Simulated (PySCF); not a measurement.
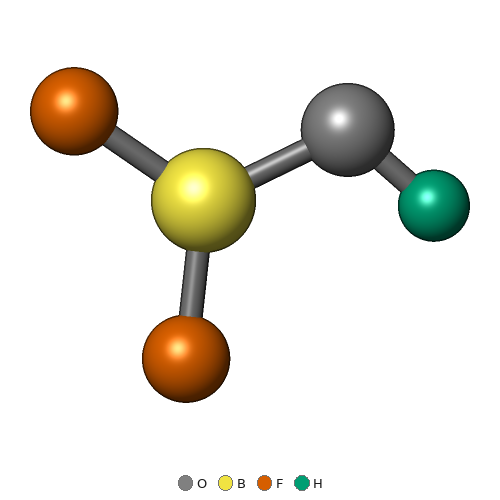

Source: calculation with PySCF.

The picture shows a molecular structure as a ball-and-stick model.

Identify the structure.

Formula BF₂HO. As SMILES it reads `OB(F)F`. This geometry has Cs symmetry. All atoms lie on one plane. Coordination: 1 O bent; 1 B trigonal planar.

The PBE0-D3(BJ)/def2-SVP geometry optimisation behind this (5 atoms in its input) needed 5.5 s (wall time) on one thread of Arm Neoverse V2, with a peak memory of 0.34 GiB. The host was shared with other jobs.
